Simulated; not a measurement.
**H-GeGe-H chair monolayer in a perpendicular field**

Aim: how the H-GeGe-H chair monolayer screens a field along its normal, and what the field does to its bands. A positive field points along +c.

Calculated with an electronic-structure code; plane-wave DFT, PBE-D3(BJ), built-in PAW.

**1. Set-up**

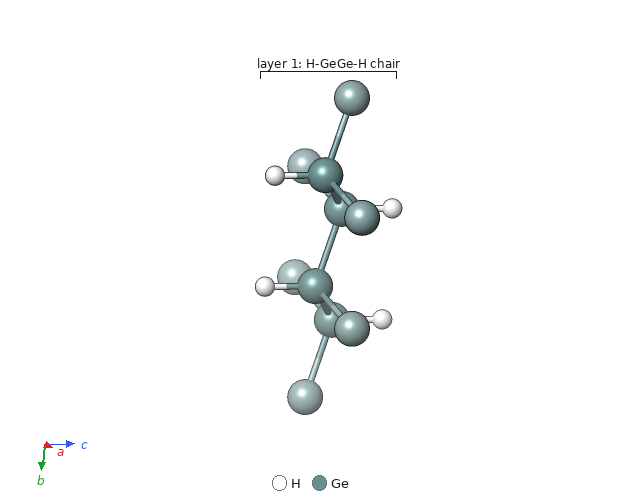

The cell as given, from the side, with the c axis across the page (hydrogen white, germanium teal). 1×2×1 cells are drawn. Some periodic images of atoms are drawn too.

The cell holds 4 atoms: 2 H and 2 Ge. Its edges and angles: a = 3.960 Å, b = 3.960 Å, c = 38.620 Å, α = 90.0°, β = 90.0°, γ = 120.0°. Vacuum lies along c.

**2. Relaxing the slab**

The starting cell is a guess, so the in-plane lattice and the atoms are relaxed first, with the slab cut off from its images along the normal.

File input.yaml:

```yaml
crystal:
  lattice:
    - [3.96, 0.0, 0.0]
    - [-1.98, 3.429460599, 0.0]
    - [0.0, 0.0, 38.6199999984]
  atoms:
    - { symbol: H, position: [0.6666666667, 0.3333333333, 0.4505437597] }
    - { symbol: Ge, position: [0.6666666667, 0.3333333333, 0.4896426722] }
    - { symbol: Ge, position: [0.3333333333, 0.6666666667, 0.5103573278] }
    - { symbol: H, position: [0.3333333333, 0.6666666667, 0.5494562403] }
  periodic: [true, true, false]
kpoints:
  mp_grid: { grid: [12, 12, 1] }
hamiltonian:
  xc: pbe
  dispersion: d3bj
scf:
  occupations: { method: fermi_dirac, width: 0.05 }
  convergence: { dr2_threshold: 1.0e-09 }
relax:
  f_tol: 0.004
  max_steps: 90
  cell: {}
output:
  write_potential: true
  write_density: true
  volumetric_format: npy
```

The run is started by

```bash
> dft run input.yaml --threads 2 --pin off --max-ram 3072MiB --backend cpu --events-out ev --progress --plain --runs-dir out
```

Numbers of over 12 decimals in the logs are rounded to 6 here.

What it wrote:

```text
Warning: relax.cell: scf.convergence.dr2_threshold = 1e-9 eV is looser than the 2.09432417188e-10 eV advised for a relaxation that steers and ends on the stress (1e-10 eV for each atom of the cell: 4, times the square of relax.cell.stress_2d_tol = 0.05 N/m over 13.8 Å (the atoms' height at the walk's start and 5 Å past either face), 3.618e-2 GPa, over a crystal's default 0.05). What an SCF threshold leaves in a stress goes as its square root, and in the free energy as the threshold itself, and one threshold admits the most on a small cell: [figures from the program's tests cut] Set scf.convergence.dr2_threshold to 2.09432417188e-10 eV or tighter. [rest of the remark cut]
Engine: dft, aarch64-unknown-linux-gnu
Pseudopotentials: kind: paw
Pseudopotential: H, paw, valence charge 1, recommended cutoff 420 eV (normal), H.paw
Pseudopotential: Ge, paw, valence charge 14, recommended cutoff 420 eV (normal), Ge.paw
Functional definition: PBE
  parameter kappa = 0.804
  parameter beta = 0.066725
  exchange = pbe_x(kappa = kappa, mu = beta*pi^2/3)
  correlation = pbe_c(beta = beta)
Crystal: 4 atoms, lattice volume = 524.485 Å³
Basis set: ecut = 420 eV, 10365 PW (Γ), exchange–correlation on 54×54×540 points (8 copies of the dense FFT grid, shifted against one another)
Bands: 19, of which v1, the nominal top of the filled ones, is band 15 counted from 1 (14 counted from 0)
Symmetry: 12 space group operations
Space group: P-3m1 (ITA 164), of the structure as read, at distance tolerance 8.1e-5 Å
k-points: 19 of 144
Non-local potential: H, projectors of the file, l = 0: 2, l = 1: 1
Non-local potential: Ge, projectors of the file, l = 0: 2, l = 1: 2, l = 2: 3, l = 3: 1
PAW form: soft (Blöchl's): semilocal exchange-correlation on the pseudo side does not see the compensation charge
PAW one-centre angular grid: H, 110 points (default); XC on 64 Gauss nodes
PAW one-centre angular grid: Ge, 590 points (default); XC on 64 Gauss nodes
Initial density: superposition of atomic densities (neutral atoms: chi_scale 0, normalization atom), corrected by the library's trained network
Initial wavefunctions: pseudopotential atomic-orbital guess
Functional: x = pbe(κ = 0.804, μ = 0.219515), c = pbe(β = 0.066725)
SCF iter   1: F=—  HF=-8621.599801 eV  |F-HF|=—  |Δ(HF+E_count)|=         —  Δρ=5.60e-4  dr2=5.32e-3  ethr=1.77e-3  ⟨swp⟩=8.9  Hψ=2233  notcnv=0
preconditioner: auto → Resta (q_TF=auto, 1.694 Å⁻¹)  ε∞=1.3  [insulator: Δε(μ)=1.456 eV  Ē_g=9.332 eV  σ=0.050 eV  W_gap=1.00  n_scr=20 (ndim 8)  ℏωp=5.1 eV  f_vac=0.846  D(μ)=0.00/eV (n_scr^D=0)  ε∞_Penn≈1.3  vacuum switching on, ρ_ref=6.3e-3 e/Å³]
SCF iter   2: F=—  HF=-8621.597258 eV  |F-HF|=—  |Δ(HF+E_count)|=   2.54e-3  Δρ=3.40e-4  dr2=1.00e-3  ethr=1.77e-5  ⟨swp⟩=2.8  Hψ=916  notcnv=0
SCF iter   3: F=—  HF=-8621.597789 eV  |F-HF|=—  |Δ(HF+E_count)|=   5.32e-4  Δρ=1.05e-4  dr2=1.66e-4  ethr=3.35e-6  ⟨swp⟩=2.1  Hψ=697  notcnv=0
SCF iter   4: F=—  HF=-8621.598199 eV  |F-HF|=—  |Δ(HF+E_count)|=   4.10e-4  Δρ=4.03e-5  dr2=9.34e-6  ethr=5.52e-7  ⟨swp⟩=3.4  Hψ=755  notcnv=0
SCF iter   5: F=—  HF=-8621.598156 eV  |F-HF|=—  |Δ(HF+E_count)|=   4.32e-5  Δρ=7.14e-6  dr2=1.32e-7  ethr=3.11e-8  ⟨swp⟩=2.1  Hψ=691  notcnv=0
SCF iter   6: F=—  HF=-8621.598160 eV  |F-HF|=—  |Δ(HF+E_count)|=   4.49e-6  Δρ=1.66e-6  dr2=1.34e-8  ethr=4.39e-10  ⟨swp⟩=3.0  Hψ=763  notcnv=0
SCF iter   7: F=-8621.598160 eV  HF=-8621.598160 eV  |F-HF|=8.48e-9  |Δ(HF+E_count)|=   1.05e-7  Δρ=2.56e-7  dr2=2.88e-10  ethr=3.33e-12  ⟨swp⟩=9.8  Hψ=2905  notcnv=0
SCF 1 converged in 7 iterations: F = -8621.598160 eV  dr2 = 2.88e-10
  greatest PAW one-centre occupation: 0.998 electrons in one spin orbital (limit 2), on the Ge atom at site 2 (counted from 0), in its partial waves of l = 2
relax step   1: F+E_penalty+E_count = -8621.59816026 eV  Δ(F+E_penalty+E_count) = +0.000e0 eV  max|allowed force component| = 7.320e-1 eV/Å  Δτ_max = 0.0000 Å  P = +1.108 N/m  Ω = 524.485 Å³  fix = [c, alpha, beta]  reactions: c +0.000 N/m  (7 SCF iters, accepted)
Crystal: 4 atoms, lattice volume = 536.870 Å³
Basis set: ecut = 420 eV, 10569 PW (Γ), exchange–correlation on 54×54×540 points (8 copies of the dense FFT grid, shifted against one another)
Initial density: handed on by an earlier stage of this run
Initial wavefunctions: those handed on with the density
iter 1 solved again at ethr=2.24e-5 eV; its pass at ethr=3.10e-3 eV (dr2=6.72e-3 eV) is discarded
SCF iter   1: F=—  HF=-8621.637714 eV  |F-HF|=—  |Δ(HF+E_count)|=         —  Δρ=1.15e-3  dr2=6.75e-3  ethr=2.24e-5  ⟨swp⟩=2.1  Hψ=2332  notcnv=0
preconditioner: auto → Resta (q_TF=auto, 1.687 Å⁻¹)  ε∞=1.3  [insulator: Δε(μ)=1.232 eV  Ē_g=9.213 eV  σ=0.050 eV  W_gap=1.00  n_scr=20 (ndim 8)  ℏωp=5.1 eV  f_vac=0.850  D(μ)=0.00/eV (n_scr^D=0)  ε∞_Penn≈1.3  vacuum switching on, ρ_ref=6.2e-3 e/Å³]
SCF iter   2: F=—  HF=-8621.635918 eV  |F-HF|=—  |Δ(HF+E_count)|=   1.80e-3  Δρ=6.11e-4  dr2=1.16e-3  ethr=2.24e-5  ⟨swp⟩=2.1  Hψ=497  notcnv=0
SCF iter   3: F=—  HF=-8621.635681 eV  |F-HF|=—  |Δ(HF+E_count)|=   2.37e-4  Δρ=1.01e-4  dr2=8.56e-5  ethr=3.86e-6  ⟨swp⟩=3.0  Hψ=718  notcnv=0
SCF iter   4: F=—  HF=-8621.635556 eV  |F-HF|=—  |Δ(HF+E_count)|=   1.24e-4  Δρ=2.38e-5  dr2=1.84e-6  ethr=2.85e-7  ⟨swp⟩=2.4  Hψ=660  notcnv=0
SCF iter   5: F=—  HF=-8621.635559 eV  |F-HF|=—  |Δ(HF+E_count)|=   2.64e-6  Δρ=8.59e-6  dr2=2.07e-7  ethr=6.13e-9  ⟨swp⟩=2.5  Hψ=667  notcnv=0
SCF iter   6: F=—  HF=-8621.635560 eV  |F-HF|=—  |Δ(HF+E_count)|=   6.91e-7  Δρ=1.17e-6  dr2=6.41e-9  ethr=6.91e-10  ⟨swp⟩=2.2  Hψ=655  notcnv=0
SCF iter   7: F=-8621.635560 eV  HF=-8621.635560 eV  |F-HF|=2.76e-9  |Δ(HF+E_count)|=   1.13e-8  Δρ=1.57e-7  dr2=2.45e-10  ethr=3.33e-12  ⟨swp⟩=10.5  Hψ=2461  notcnv=0
SCF 2 converged in 7 iterations: F = -8621.635560 eV  dr2 = 2.45e-10
relax step   2: F+E_penalty+E_count = -8621.63555978 eV  Δ(F+E_penalty+E_count) = -3.740e-2 eV  max|allowed force component| = 1.915e-1 eV/Å  Δτ_max = 0.0321 Å  P = +0.679 N/m  Ω = 536.870 Å³  energy of the carried Pulay correction = -8.024e-4 eV  fix = [c, alpha, beta]  reactions: c +0.000 N/m  (7 SCF iters, accepted)
Crystal: 4 atoms, lattice volume = 546.855 Å³
Basis set: ecut = 420 eV, 10713 PW (Γ), exchange–correlation on 54×54×540 points (8 copies of the dense FFT grid, shifted against one another)
iter 1 solved again at ethr=2.12e-5 eV; its pass at ethr=3.10e-3 eV (dr2=6.36e-3 eV) is discarded
SCF iter   1: F=—  HF=-8621.643152 eV  |F-HF|=—  |Δ(HF+E_count)|=         —  Δρ=1.13e-3  dr2=6.27e-3  ethr=2.12e-5  ⟨swp⟩=1.8  Hψ=2297  notcnv=0
preconditioner: auto → Resta (q_TF=auto, 1.682 Å⁻¹)  ε∞=1.3  [insulator: Δε(μ)=1.102 eV  Ē_g=9.081 eV  σ=0.050 eV  W_gap=1.00  n_scr=20 (ndim 8)  ℏωp=5.0 eV  f_vac=0.848  D(μ)=0.00/eV (n_scr^D=0)  ε∞_Penn≈1.3  vacuum switching on, ρ_ref=6.0e-3 e/Å³]
SCF iter   2: F=—  HF=-8621.641604 eV  |F-HF|=—  |Δ(HF+E_count)|=   1.55e-3  Δρ=4.59e-4  dr2=7.59e-4  ethr=2.09e-5  ⟨swp⟩=2.4  Hψ=465  notcnv=0
SCF iter   3: F=—  HF=-8621.641521 eV  |F-HF|=—  |Δ(HF+E_count)|=   8.31e-5  Δρ=1.08e-4  dr2=3.88e-5  ethr=2.53e-6  ⟨swp⟩=3.3  Hψ=732  notcnv=0
SCF iter   4: F=—  HF=-8621.641426 eV  |F-HF|=—  |Δ(HF+E_count)|=   9.52e-5  Δρ=3.00e-5  dr2=2.61e-6  ethr=1.29e-7  ⟨swp⟩=2.2  Hψ=669  notcnv=0
SCF iter   5: F=—  HF=-8621.641430 eV  |F-HF|=—  |Δ(HF+E_count)|=   3.91e-6  Δρ=4.91e-6  dr2=1.21e-7  ethr=8.71e-9  ⟨swp⟩=2.4  Hψ=681  notcnv=0
SCF iter   6: F=—  HF=-8621.641430 eV  |F-HF|=—  |Δ(HF+E_count)|=   1.36e-7  Δρ=1.33e-6  dr2=8.71e-9  ethr=4.02e-10  ⟨swp⟩=2.2  Hψ=659  notcnv=0
SCF iter   7: F=-8621.641430 eV  HF=-8621.641430 eV  |F-HF|=8.38e-9  |Δ(HF+E_count)|=   7.59e-8  Δρ=1.72e-7  dr2=1.70e-10  ethr=3.33e-12  ⟨swp⟩=10.0  Hψ=2321  notcnv=0
SCF 3 converged in 7 iterations: F = -8621.641430 eV  dr2 = 1.70e-10
relax step   3: F+E_penalty+E_count = -8621.64142980 eV  Δ(F+E_penalty+E_count) = -5.870e-3 eV  max|allowed force component| = 7.953e-2 eV/Å  Δτ_max = 0.0302 Å  P = -0.123 N/m  Ω = 546.855 Å³  energy of the carried Pulay correction = -1.436e-3 eV  fix = [c, alpha, beta]  reactions: c -0.000 N/m  (7 SCF iters, accepted)
[...]
relax step   4: F+E_penalty+E_count = -8621.64309324 eV  Δ(F+E_penalty+E_count) = -1.663e-3 eV  max|allowed force component| = 9.263e-3 eV/Å  Δτ_max = 0.0137 Å  P = +0.000 N/m  Ω = 546.590 Å³  energy of the carried Pulay correction = -1.419e-3 eV  fix = [c, alpha, beta]  reactions: c +0.000 N/m  (7 SCF iters, accepted)
[...]
relax step   5: F+E_penalty+E_count = -8621.64310238 eV  Δ(F+E_penalty+E_count) = -9.147e-6 eV  max|allowed force component| = 1.714e-3 eV/Å  Δτ_max = 0.0004 Å  P = +0.003 N/m  Ω = 546.519 Å³  energy of the carried Pulay correction = -1.415e-3 eV  fix = [c, alpha, beta]  reactions: c +0.000 N/m  (4 SCF iters, accepted)
Basis set: ecut = 420 eV, 10713 PW (Γ), exchange–correlation on 60×60×540 points (8 copies of the dense FFT grid, shifted against one another)
Initial wavefunctions: pseudopotential atomic-orbital guess (no wavefunctions were taken with the density)
iter 1 solved again at ethr=6.12e-7 eV; its pass at ethr=3.10e-3 eV (dr2=1.84e-4 eV) is discarded
SCF iter   1: F=—  HF=-8621.613460 eV  |F-HF|=—  |Δ(HF+E_count)|=         —  Δρ=3.88e-4  dr2=3.57e-5  ethr=6.12e-7  ⟨swp⟩=4.2  Hψ=3467  notcnv=0
preconditioner: auto → Resta (q_TF=auto, 1.682 Å⁻¹)  ε∞=1.3  [insulator: Δε(μ)=1.104 eV  Ē_g=9.103 eV  σ=0.050 eV  W_gap=1.00  n_scr=20 (ndim 8)  ℏωp=5.0 eV  f_vac=0.847  D(μ)=0.00/eV (n_scr^D=0)  ε∞_Penn≈1.3  vacuum switching on, ρ_ref=6.0e-3 e/Å³]
SCF iter   2: F=—  HF=-8621.632732 eV  |F-HF|=—  |Δ(HF+E_count)|=   1.93e-2  Δρ=1.94e-4  dr2=6.99e-6  ethr=1.19e-7  ⟨swp⟩=2.8  Hψ=571  notcnv=0
SCF iter   3: F=—  HF=-8621.640758 eV  |F-HF|=—  |Δ(HF+E_count)|=   8.03e-3  Δρ=9.28e-5  dr2=2.95e-6  ethr=2.33e-8  ⟨swp⟩=3.0  Hψ=580  notcnv=0
SCF iter   4: F=—  HF=-8621.644502 eV  |F-HF|=—  |Δ(HF+E_count)|=   3.74e-3  Δρ=1.17e-5  dr2=2.15e-7  ethr=9.85e-9  ⟨swp⟩=3.2  Hψ=587  notcnv=0
SCF iter   5: F=—  HF=-8621.644637 eV  |F-HF|=—  |Δ(HF+E_count)|=   1.35e-4  Δρ=1.58e-6  dr2=8.16e-9  ethr=7.18e-10  ⟨swp⟩=3.1  Hψ=742  notcnv=0
SCF iter   6: F=-8621.644643 eV  HF=-8621.644643 eV  |F-HF|=2.38e-7  |Δ(HF+E_count)|=   5.32e-6  Δρ=3.47e-7  dr2=4.60e-10  ethr=3.33e-12  ⟨swp⟩=19.4  Hψ=3200  notcnv=0
SCF 6 converged in 6 iterations: F = -8621.644643 eV  dr2 = 4.60e-10
relax step   6: F+E_penalty+E_count = -8621.64464274 eV  Δ(F+E_penalty+E_count) = -1.540e-3 eV  max|allowed force component| = 2.177e-3 eV/Å  Δτ_max = 0.0000 Å  P = +0.012 N/m  Ω = 546.519 Å³  fix = [c, alpha, beta]  reactions: c +0.000 N/m  stress off target by 1.23e-2 N/m on what of the cell is left free  SCF on the basis re-selected at this cell (its energy is not comparable with the rows above)  (6 SCF iters)
basis re-selected at this cell: Δ(F+E_penalty+E_count) = -1.540e-3 eV, ΔP = +0.010 N/m vs the last step (what re-selecting the basis moved, of the pressure what is left beyond the Pulay correction that the steps carried, after the strain that the cell walked since its last selection, with what the two solves' SCF thresholds leave and, on support functions, any second-order correction that the steps lacked; it is no measure of the basis error at this ecutwfc). The dense FFT grid was sized anew with the basis: this SCF ran on 30×30×270 points, the steps before it on 27×27×270, so part of this shift can come from that change (see relax.cell in the input reference). [rest of the remark cut]
WARN: The output density's exchange-correlation potential varies sharply where the density is thin. Do not read a vacuum level from v_tot or v_xc, or from such a field of the output density. On a cell that repeats whose density bears no net charge and no dipole along the vacuum's axis use v_es (v_loc + v_h of the components); under efield.dipole_correction with no amplitude use v_es + v_field, which holds any externa [...]
SCF converged after 6 iterations
Free energy (F): -8621.644643 eV
Harris-Foulkes:  -8621.644643 eV  (|F-HF|=2.38e-7)
Internal energy: -8621.644642 eV  (E = F + TS)
E sigma→0 (E₀):  -8621.644643 eV
Entropy (-TS):   -0.000000 eV (-0.000 meV/atom)
Fermi energy:    -4.317316 eV
--- Per-component energies (eV) ---
  E_band       = -673.084039
  E_kinetic    = 248.390252
  E_local      = -55639.810546  (includes V_loc(G=0)·N_el)
  E_nonlocal   = 841.717369
  E_hartree    = 27328.822932
  E_xc         = -167.915809
  E_vxc        = -150.790994  (∫ρ·V_xc dr)
  E_paw        = -4042.456186  (= ΣΔE_a)
  E_vpaw       = -630.235250  (= ΣTr[D̂ρ^β])
  E_aug_tail   = -0.002005  (compensation charges beyond the density's cutoff)
  E_ewald      = 22809.945760
  E_disp       = -0.336408  (pairwise vdW)
  E_smearing   = -0.000000  (= −TS)
  E_closure    = 0.000000  (closes the sum)
  Σ components = -8621.644643   (vs F -8621.644643, Δ=0.00e0)
--- Forces (eV/Å), atoms counted from 1 ---
  atom   1  H      0.00000000    -0.00000000     0.00183524
  atom   2  Ge    -0.00000000     0.00000000    -0.00217675
  atom   3  Ge     0.00000000    -0.00000000     0.00217675
  atom   4  H     -0.00000000     0.00000000    -0.00183524
  max |Σ_I F_I| component: 2.17e-19 eV/Å
--- 2D stress c σ (N/m, compression-positive) ---
        0.012323       0.000000      -0.000000
       -0.000000       0.012323      -0.000000
       -0.000000      -0.000000       0.000000
  P = ½ c Tr σ = 0.0123 N/m
--- Band table (eV; the first three rows and the last of 19) ---
  k-point 0: bands = [... 11 lower, -11.1336, -7.3954, -4.8938, -4.8938, -3.7816, -1.1172, -0.7431, -0.7431]
  k-point 1: bands = [... 11 lower, -11.1376, -7.3995, -5.7719, -5.0516, -2.9792, -1.0487, -0.9470, -0.4717]
  k-point 2: bands = [... 11 lower, -11.1789, -7.4252, -6.9063, -5.4137, -2.4462, -0.8797, -0.7391, 0.0840]
  k-point 18: bands = [... 11 lower, -13.3192, -8.1511, -7.9586, -7.9586, -0.5701, -0.3394, -0.3394, 1.9588]
  the weakly bound empty levels are not read free of the cell's end (no_gap_told)
--- Relaxed structure (5 steps of the walk, 5 accepted, 1 SCFs on fresh bases) ---
  F+E_penalty+E_count = -8621.64464274 eV   max|allowed force component| = 2.177e-3 eV/Å   (the final SCF, on the basis selected at the relaxed cell)
  cell:  # Å, volume = 546.5194 Å³
    - [4.042326, 0.0, 0]
    - [-2.021163, 3.500757, 0]
    - [0, 0, 38.6199999984]
  atoms:
    - { symbol: H, position: [0.666667, 0.333333, 0.450249] }
    - { symbol: Ge, position: [0.666667, 0.333333, 0.490392] }
    - { symbol: Ge, position: [0.333333, 0.666667, 0.509608] }
    - { symbol: H, position: [0.333333, 0.666667, 0.549751] }
```

The job ended after 31 s (2 threads of Arm Neoverse V1, shared host; peak memory 0.73 GiB).

Step by step:

```tsv
step	energy less that of the first step (eV)	largest force component (eV/Å)	volume (Å³)
1	0.0000	0.7320	524.49
2	-0.0374	0.1915	536.87
3	-0.0433	0.0795	546.85
4	-0.0449	0.0093	546.59
5	-0.0449	0.0017	546.52
6*	-0.0465	0.0022	546.52
```

Relaxation steps marked * repeat the geometry before them on a plane-wave basis chosen anew for their cell, so energy and pressure can jump there.

The run keeps the 12 symmetry operations that it works with, so distortions that break them were not tested.

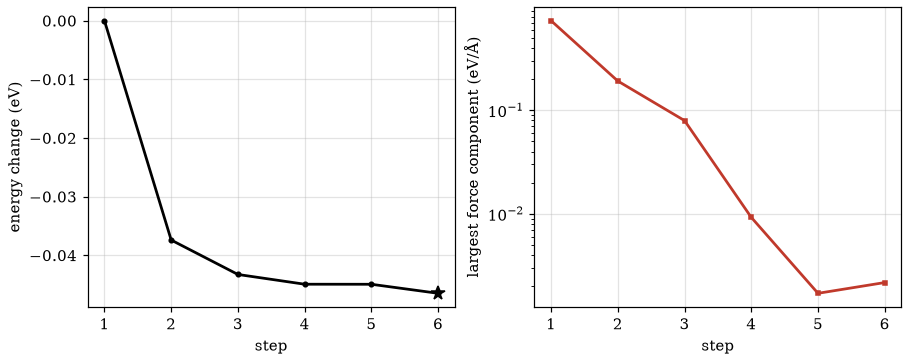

Energy and largest force along the relaxation. Stars mark steps on a basis chosen anew.

```tsv
cell as run	before	after	change
a (Å)	3.960	4.042	+2.1 %
b (Å)	3.960	4.042	+2.1 %
```

The atoms that moved most (Å, along periodic axes as changes of fractional coordinates times the final cell, across vacuum about the mean position):

```tsv
atom	dx	dy	dz	length
Ge3	0.000	0.000	-0.029	0.029
Ge2	0.000	0.000	0.029	0.029
H4	0.000	0.000	0.011	0.011
H1	0.000	0.000	-0.011	0.011
```

Final coordinates:

```xyz
4
Lattice="4.0423 0.0000 0.0000 -2.0212 3.5008 0.0000 0.0000 0.0000 38.6200" Properties=species:S:1:pos:R:3
H     2.0212    1.1669   17.3886
Ge    2.0212    1.1669   18.9389
Ge    0.0000    2.3338   19.6811
H     0.0000    2.3338   21.2314
```

The lattice constant a goes from 3.960 to 4.042 Å.

(Continued in part 2 of 2.)

[Logs are printed without paths, hosts, clocks, repeated set-up lines and the standing remarks that a program may print on its own settings, such as how far it seeks lower states.]

[Hosts, paths, dates, database ids (printed as entryN), source tags and the programs' standing remarks are cut or masked in the printed files.]

[Maps of the electrostatic potential energy from the program leave out the sawtooth potential of an applied field or a dipole correction, so their vacuum need not be flat; planar profiles and work functions include it.]
